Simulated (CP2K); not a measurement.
# Hydroxyethylene: bond lengths and angles

Hydroxyethylene (C₂H₄O), its geometry optimised with PBE in CP2K. Hydrogen atoms carry no label.

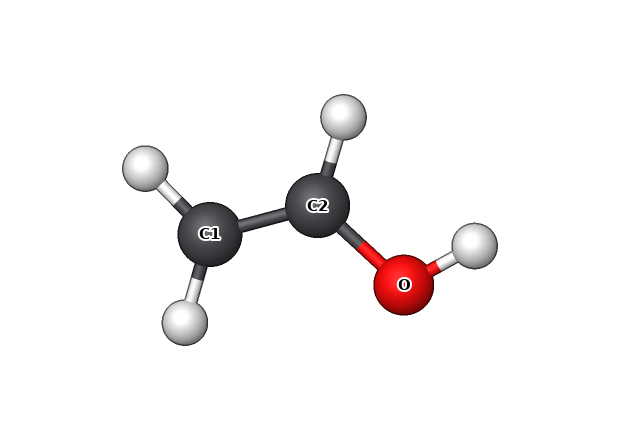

Among the bonds without hydrogen the shortest is a C–C bond with 1.336 Å, the longest a C–O bond with 1.381 Å.

```
 bond  length (Å)
C1–C2       1.336
 C2–O       1.381
```

```
  angle  degrees
C1–C2–O    122.3
```

The run (CP2K, relaxation, PBE, C2H4O, 7 atoms, basis TZV2P-MOLOPT) took 2 min on 2 threads of Arm Neoverse V1, shared host.
